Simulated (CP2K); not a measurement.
# Inner-shell spectrum of acetylcyclopropane, part 2 of 3

Aim: the absorption lines of gas-phase acetylcyclopropane (C K edge), atom by atom, and how they depend on functional, basis and the core-level correction.

CP2K 2026.2; core excitations of acetylcyclopropane by linear-response TDDFT with core-valence separation.

So far. Step 2 (Relaxing the start structure): The optimisation converged. Bond lengths (Å): C1–C2 1.515, C2–O3 1.231, C2–C4 1.492, C4–C5 1.529, C4–C6 1.528, C5–C6 1.491, C–H 1.088 to 1.101.

### 4. GW2X correction, C K edge

Level of this step: core excitations by linear-response TDDFT with core-valence separation, all-electron GAPW, PBEh(45%), GW2X correction of the core level (CP2K).

Changed: GW2X switched on. The orbitals of the earlier run with this functional and basis are copied in, so most of the SCF is skipped.

Contents of run.inp:

```
&GLOBAL
  PROJECT mol
  RUN_TYPE ENERGY
  PRINT_LEVEL LOW
  PREFERRED_DIAG_LIBRARY SCALAPACK
&END GLOBAL
&FORCE_EVAL
  &DFT
    BASIS_SET_FILE_NAME EMSL_BASIS_SETS
    POTENTIAL_FILE_NAME POTENTIAL
    AUTO_BASIS RI_XAS MEDIUM
    CHARGE 0
    &MGRID
      CUTOFF 300
      REL_CUTOFF 50
      NGRIDS 5
    &END MGRID
    &QS
      METHOD GAPW
    &END QS
    &POISSON
      PERIODIC NONE
      PSOLVER WAVELET
    &END POISSON
    &SCF
      SCF_GUESS RESTART
      EPS_SCF 1.0E-07
      MAX_SCF 60
    &END SCF
    &XC
      &XC_FUNCTIONAL
        &HYB_GGA_XC_PBEH
          _BETA 0.45
        &END HYB_GGA_XC_PBEH
      &END XC_FUNCTIONAL
      &HF
        FRACTION 0.45
        &MEMORY
          MAX_MEMORY 4800
        &END MEMORY
      &END HF
    &END XC
    &XAS_TDP
      &DONOR_STATES
        DEFINE_EXCITED BY_INDEX
        ATOM_LIST 1 2 4 5
        STATE_TYPES 1s 1s 1s 1s
        N_SEARCH 6
        LOCALIZE
      &END DONOR_STATES
      TAMM_DANCOFF T
      N_EXCITED 30
      GRID C 150 200
      &KERNEL
        RI_REGION 3
        &XC_FUNCTIONAL
          &HYB_GGA_XC_PBEH
            _BETA 0.45
          &END HYB_GGA_XC_PBEH
        &END XC_FUNCTIONAL
        &EXACT_EXCHANGE
          FRACTION 0.45
        &END EXACT_EXCHANGE
      &END KERNEL
      &GW2X
      &END GW2X
    &END XAS_TDP
    &LOCALIZE
    &END LOCALIZE
  &END DFT
  &SUBSYS
    &CELL
      ABC 14 14 14
      PERIODIC NONE
    &END CELL
    &TOPOLOGY
      &CENTER_COORDINATES
      &END CENTER_COORDINATES
    &END TOPOLOGY
    &COORD
      C     2.170660    0.057291   -0.198691
      C     0.816966   -0.364734    0.334170
      O     0.707735   -1.193918    1.237619
      C    -0.376647    0.277236   -0.288601
      C    -1.579499    0.541708    0.616950
      C    -1.653003   -0.556202   -0.389214
      H     2.234726   -0.148542   -1.277797
      H     2.967223   -0.476996    0.329024
      H     2.304683    1.142575   -0.074977
      H    -0.187158    0.996444   -1.084428
      H    -1.442932    0.255867    1.658790
      H    -2.134666    1.460948    0.438792
      H    -1.567098   -1.577238   -0.020790
      H    -2.260988   -0.414437   -1.280846
    &END COORD
    &KIND C
      BASIS_SET aug-cc-pVDZ
      POTENTIAL ALL
    &END KIND
    &KIND O
      BASIS_SET aug-cc-pVDZ
      POTENTIAL ALL
    &END KIND
    &KIND H
      BASIS_SET aug-cc-pVDZ
      POTENTIAL ALL
    &END KIND
  &END SUBSYS
&END FORCE_EVAL
```

Run with:

```console
OMP_NUM_THREADS=2 cp2k.psmp -i run.inp -o run.out
```

Numbers of over 12 decimals in the logs are rounded to 6 here.

Output:

```text
 [... SCF ...]
 Total energy:                                              -270.288936
 [...]
  # Start of calculations for donor state of type 1s for atom   2 of kind C
    The following localized MO(s) have been associated with the donor state(s)
    based on the overlap with the components of a minimal STO basis:
                                             Spin   MO index     overlap(sum)
                                                1          2          0.99169
    The next best overlap for spin 1 is 0.00000 for MO with index    1
    Mulliken population analysis retricted to the associated MO(s) yields:
                                                  Spin  MO index     charge
                                                     1         2      0.992
    - GW2X correction for donor MO with spin  1 and MO index    2:
                             iteration                convergence (eV)
                                     1                       11.288101
                                     2                        1.357195
                                     3                        0.009328
      Final GW2X shift for this donor MO (eV):   6.446224
    Calculations done:
    First singlet XAS excitation energy (eV):                288.424542
    Ionization potentials for XPS (GW2X):                    294.920171
  # Start of calculations for donor state of type 1s for atom   4 of kind C
    The following localized MO(s) have been associated with the donor state(s)
    based on the overlap with the components of a minimal STO basis:
                                             Spin   MO index     overlap(sum)
                                                1          3          0.98820
    The next best overlap for spin 1 is 0.00000 for MO with index    1
    Mulliken population analysis retricted to the associated MO(s) yields:
                                                  Spin  MO index     charge
                                                     1         3      0.988
    - GW2X correction for donor MO with spin  1 and MO index    3:
                             iteration                convergence (eV)
                                     1                       11.830368
[...]
Final GW2X shift for this donor MO (eV):   5.611336
    Calculations done:
    First singlet XAS excitation energy (eV):                288.727153
    Ionization potentials for XPS (GW2X):                    292.016012
  # Computing the RI 3-center Exchange integrals for batch    2(/   2) of 2 atoms of kind: C
  # Start of calculations for donor state of type 1s for atom   1 of kind C
    The following localized MO(s) have been associated with the donor state(s)
    based on the overlap with the components of a minimal STO basis:
                                             Spin   MO index     overlap(sum)
                                                1          6          0.99010
    The next best overlap for spin 1 is 0.00000 for MO with index    1
    Mulliken population analysis retricted to the associated MO(s) yields:
                                                  Spin  MO index     charge
                                                     1         6      0.990
    - GW2X correction for donor MO with spin  1 and MO index    6:
                             iteration                convergence (eV)
[...]
Final GW2X shift for this donor MO (eV):   6.410268
    Calculations done:
    First singlet XAS excitation energy (eV):                289.351191
    Ionization potentials for XPS (GW2X):                    292.427901
  # Start of calculations for donor state of type 1s for atom   5 of kind C
    The following localized MO(s) have been associated with the donor state(s)
    based on the overlap with the components of a minimal STO basis:
                                             Spin   MO index     overlap(sum)
                                                1          4          0.99164
    The next best overlap for spin 1 is 0.00000 for MO with index    1
    Mulliken population analysis retricted to the associated MO(s) yields:
                                                  Spin  MO index     charge
                                                     1         4      0.991
    - GW2X correction for donor MO with spin  1 and MO index    4:
                             iteration                convergence (eV)
[...]
3                        0.014658
                                     4                        0.000001
      Final GW2X shift for this donor MO (eV):   5.874086
    Calculations done:
    First singlet XAS excitation energy (eV):                289.226779
    Ionization potentials for XPS (GW2X):                    292.137724
  !===========================================================================!
  !     End of TDDFPT driven X-rays absorption spectroscopy calculations      !
  !===========================================================================!
 ENERGY| Total FORCE_EVAL ( QS ) energy [hartree]           -268.850404
```

It took 48 s on 2 threads of Arm Neoverse V1, shared host; peak memory 2.7 GiB; 86 s of CPU time.

The closing ENERGY line (-268.850 Ha) differs from the SCF total energy (-270.289 Ha); it is printed after the GW2X step and isn't used here.

Against PBEh(45%) in aug-cc-pVDZ, the leading lines move by +6.41 eV (C1, to 291.02), +6.45 eV (C2, to 288.43), +5.62 eV (C4, to 291.50) and +5.88 eV (C5, to 289.23).

```
atom  GW2X shift (eV)  core ionisation energy (eV)  leading line (eV)  term value (eV)
  C1             6.41                       292.43             291.02             1.41
  C2             6.45                       294.92             288.43             6.49
  C4             5.61                       292.02             291.50             0.52
  C5             5.87                       292.14             289.23             2.91
```

### 5. Another functional, C K edge

Changed: functional from PBEh(45%) to BHandHLYP.

Contents of run.inp:

```
&GLOBAL
  PROJECT mol
  RUN_TYPE ENERGY
  PRINT_LEVEL LOW
  PREFERRED_DIAG_LIBRARY SCALAPACK
&END GLOBAL
&FORCE_EVAL
  &DFT
    BASIS_SET_FILE_NAME EMSL_BASIS_SETS
    POTENTIAL_FILE_NAME POTENTIAL
    AUTO_BASIS RI_XAS MEDIUM
    CHARGE 0
    &MGRID
      CUTOFF 300
      REL_CUTOFF 50
      NGRIDS 5
    &END MGRID
    &QS
      METHOD GAPW
    &END QS
    &POISSON
      PERIODIC NONE
      PSOLVER WAVELET
    &END POISSON
    &SCF
      SCF_GUESS ATOMIC
      EPS_SCF 1.0E-07
      MAX_SCF 60
    &END SCF
    &XC
      &XC_FUNCTIONAL
        &HYB_GGA_XC_BHANDHLYP
        &END HYB_GGA_XC_BHANDHLYP
      &END XC_FUNCTIONAL
      &HF
        FRACTION 0.5
        &MEMORY
          MAX_MEMORY 4800
        &END MEMORY
      &END HF
    &END XC
    &XAS_TDP
      &DONOR_STATES
        DEFINE_EXCITED BY_INDEX
        ATOM_LIST 1 2 4 5
        STATE_TYPES 1s 1s 1s 1s
        N_SEARCH 6
        LOCALIZE
      &END DONOR_STATES
      TAMM_DANCOFF T
      N_EXCITED 30
      GRID C 150 200
      &KERNEL
        RI_REGION 3
        &XC_FUNCTIONAL
          &HYB_GGA_XC_BHANDHLYP
          &END HYB_GGA_XC_BHANDHLYP
        &END XC_FUNCTIONAL
        &EXACT_EXCHANGE
          FRACTION 0.5
        &END EXACT_EXCHANGE
      &END KERNEL
    &END XAS_TDP
    &LOCALIZE
    &END LOCALIZE
  &END DFT
  &SUBSYS
    &CELL
      ABC 14 14 14
      PERIODIC NONE
    &END CELL
    &TOPOLOGY
      &CENTER_COORDINATES
      &END CENTER_COORDINATES
    &END TOPOLOGY
    &COORD
      C     2.170660    0.057291   -0.198691
      C     0.816966   -0.364734    0.334170
      O     0.707735   -1.193918    1.237619
      C    -0.376647    0.277236   -0.288601
      C    -1.579499    0.541708    0.616950
      C    -1.653003   -0.556202   -0.389214
      H     2.234726   -0.148542   -1.277797
      H     2.967223   -0.476996    0.329024
      H     2.304683    1.142575   -0.074977
      H    -0.187158    0.996444   -1.084428
      H    -1.442932    0.255867    1.658790
      H    -2.134666    1.460948    0.438792
      H    -1.567098   -1.577238   -0.020790
      H    -2.260988   -0.414437   -1.280846
    &END COORD
    &KIND C
      BASIS_SET aug-cc-pVDZ
      POTENTIAL ALL
    &END KIND
    &KIND O
      BASIS_SET aug-cc-pVDZ
      POTENTIAL ALL
    &END KIND
    &KIND H
      BASIS_SET aug-cc-pVDZ
      POTENTIAL ALL
    &END KIND
  &END SUBSYS
&END FORCE_EVAL
```

Output:

```text
 [... SCF ...]
 Total energy:                                              -270.408671
 [...]
  # Start of calculations for donor state of type 1s for atom   2 of kind C
    The following localized MO(s) have been associated with the donor state(s)
    based on the overlap with the components of a minimal STO basis:
                                             Spin   MO index     overlap(sum)
                                                1          2          0.99140
[...]
Mulliken population analysis retricted to the associated MO(s) yields:
                                                  Spin  MO index     charge
                                                     1         4      0.991
    Calculations done:
    First singlet XAS excitation energy (eV):                283.910560
  !===========================================================================!
  !     End of TDDFPT driven X-rays absorption spectroscopy calculations      !
  !===========================================================================!
 ENERGY| Total FORCE_EVAL ( QS ) energy [hartree]           -270.408671
```

Wall time 2 min (2 threads); peak memory 2.5 GiB.

Against PBEh(45%) in aug-cc-pVDZ, the leading lines move by +1.85 eV (C1, to 286.46), +1.97 eV (C2, to 283.95) and +2.08 eV (C4, to 287.96); the strength of C1's goes from 0.0223 to 0.0211. For C5 the rule picks another line of the list in the two runs, so no shift is given.

### 6. Another basis, C K edge

Changed: basis from aug-cc-pVDZ to pc-2.

Contents of run.inp:

```
&GLOBAL
  PROJECT mol
  RUN_TYPE ENERGY
  PRINT_LEVEL LOW
  PREFERRED_DIAG_LIBRARY SCALAPACK
&END GLOBAL
&FORCE_EVAL
  &DFT
    BASIS_SET_FILE_NAME EMSL_BASIS_SETS
    POTENTIAL_FILE_NAME POTENTIAL
    AUTO_BASIS RI_XAS MEDIUM
    CHARGE 0
    &MGRID
      CUTOFF 300
      REL_CUTOFF 50
      NGRIDS 5
    &END MGRID
    &QS
      METHOD GAPW
    &END QS
    &POISSON
      PERIODIC NONE
      PSOLVER WAVELET
    &END POISSON
    &SCF
      SCF_GUESS ATOMIC
      EPS_SCF 1.0E-07
      MAX_SCF 60
    &END SCF
    &XC
      &XC_FUNCTIONAL
        &HYB_GGA_XC_PBEH
          _BETA 0.45
        &END HYB_GGA_XC_PBEH
      &END XC_FUNCTIONAL
      &HF
        FRACTION 0.45
        &MEMORY
          MAX_MEMORY 4800
        &END MEMORY
      &END HF
    &END XC
    &XAS_TDP
      &DONOR_STATES
        DEFINE_EXCITED BY_INDEX
        ATOM_LIST 1 2 4 5
        STATE_TYPES 1s 1s 1s 1s
        N_SEARCH 6
        LOCALIZE
      &END DONOR_STATES
      TAMM_DANCOFF T
      N_EXCITED 30
      GRID C 150 200
      &KERNEL
        RI_REGION 3
        &XC_FUNCTIONAL
          &HYB_GGA_XC_PBEH
            _BETA 0.45
          &END HYB_GGA_XC_PBEH
        &END XC_FUNCTIONAL
        &EXACT_EXCHANGE
          FRACTION 0.45
        &END EXACT_EXCHANGE
      &END KERNEL
    &END XAS_TDP
    &LOCALIZE
    &END LOCALIZE
  &END DFT
  &SUBSYS
    &CELL
      ABC 14 14 14
      PERIODIC NONE
    &END CELL
    &TOPOLOGY
      &CENTER_COORDINATES
      &END CENTER_COORDINATES
    &END TOPOLOGY
    &COORD
      C     2.170660    0.057291   -0.198691
      C     0.816966   -0.364734    0.334170
      O     0.707735   -1.193918    1.237619
      C    -0.376647    0.277236   -0.288601
      C    -1.579499    0.541708    0.616950
      C    -1.653003   -0.556202   -0.389214
      H     2.234726   -0.148542   -1.277797
      H     2.967223   -0.476996    0.329024
      H     2.304683    1.142575   -0.074977
      H    -0.187158    0.996444   -1.084428
      H    -1.442932    0.255867    1.658790
      H    -2.134666    1.460948    0.438792
      H    -1.567098   -1.577238   -0.020790
      H    -2.260988   -0.414437   -1.280846
    &END COORD
    &KIND C
      BASIS_SET pc-2
      POTENTIAL ALL
    &END KIND
    &KIND O
      BASIS_SET pc-2
      POTENTIAL ALL
    &END KIND
    &KIND H
      BASIS_SET pc-2
      POTENTIAL ALL
    &END KIND
  &END SUBSYS
&END FORCE_EVAL
```

Output:

```text
 [... SCF ...]
 Total energy:                                              -270.355374
 [...]
  # Start of calculations for donor state of type 1s for atom   2 of kind C
    The following localized MO(s) have been associated with the donor state(s)
    based on the overlap with the components of a minimal STO basis:
                                             Spin   MO index     overlap(sum)
                                                1          2          0.99871
[...]
Mulliken population analysis retricted to the associated MO(s) yields:
                                                  Spin  MO index     charge
                                                     1         4      0.999
    Calculations done:
    First singlet XAS excitation energy (eV):                283.098277
  !===========================================================================!
  !     End of TDDFPT driven X-rays absorption spectroscopy calculations      !
  !===========================================================================!
 ENERGY| Total FORCE_EVAL ( QS ) energy [hartree]           -270.355374
```

Run time: 3 min. Hardware: 2 threads; peak memory 4.4 GiB; 5.4 min of CPU time.

Against PBEh(45%) in aug-cc-pVDZ, the leading lines move by +0.03 eV (C1, to 284.64), -0.30 eV (C2, to 281.68) and -0.25 eV (C5, to 283.10); the strength of C1's goes from 0.0223 to 0.0350. For C4 the rule picks another line of the list in the two runs, so no shift is given. The next line of C1 over the strength cut lies 0.26 eV higher, against 0.20.

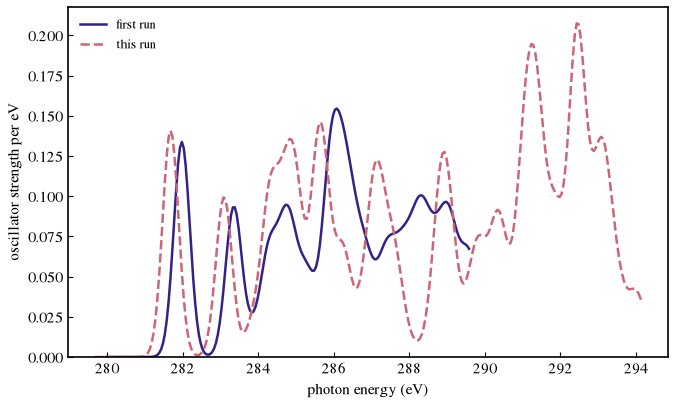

This run beside the first.

(Part 2 of 3 ends here.)

[Banner, clock and machine lines of the logs are left out without a mark of their own.]

[Logs are printed without paths, hosts, clocks, repeated set-up lines and the standing remarks that a program may print on its own settings, such as how far it seeks lower states.]

[Hosts, paths, dates, database ids (printed as entryN), source tags and the programs' standing remarks are cut or masked in the printed files.]
